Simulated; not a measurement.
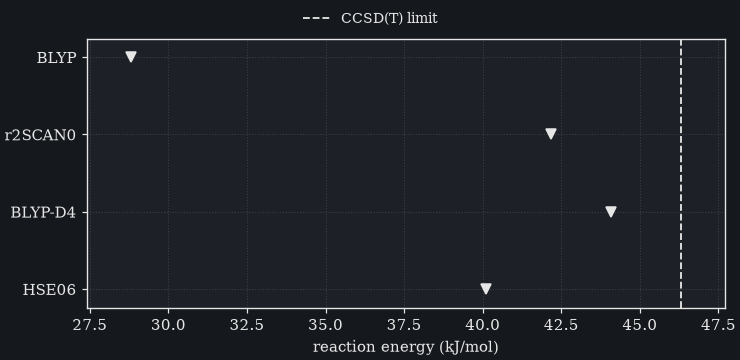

Electronic reaction energy of SiH₄TeS (S[SiH2][TeH]) + H₂ ([H][H]) → SiH₄S ([SiH3]S) + H₂Te ([TeH2]) (SMILES in brackets) at several levels (functionals in def2-TZVPP unless a basis is named), isolated molecules at PBE0-D4 triple-zeta geometries, minima by their frequencies, no zero-point or thermal terms. The line is frozen-core CCSD(T) at the basis limit (MP2 extrapolated from triple and quadruple zeta, plus CCSD(T) less MP2 in a smaller set). No dispersion term is added to BLYP, r2SCAN0 and HSE06. Core potentials past Kr. The limit lies 10.8 kJ/mol from CCSD(T)/def2-TZVPP, so the line itself is uncertain by a part of that.

Q: What do zero-point energy and temperature add?

A: Zero-point change 5.4 kJ/mol; at 298.15 K and 1 bar the CCSD(T) limit plus thermal terms gives an enthalpy of reaction of 47.9 and a free energy of 39.9 kJ/mol (harmonic PBE0-D4 modes, ideal gas).

Q: Which level comes closest to the line (CCSD(T) limit), and which misses most?

A: Closest BLYP-D4 (44.1 kJ/mol), against 46.3 kJ/mol; farthest BLYP (28.8 kJ/mol).

Note: outer-core shells are correlated without core-valence functions, which makes the correlated values less sure; spin-orbit coupling is left out, and with Te it can shift these values.
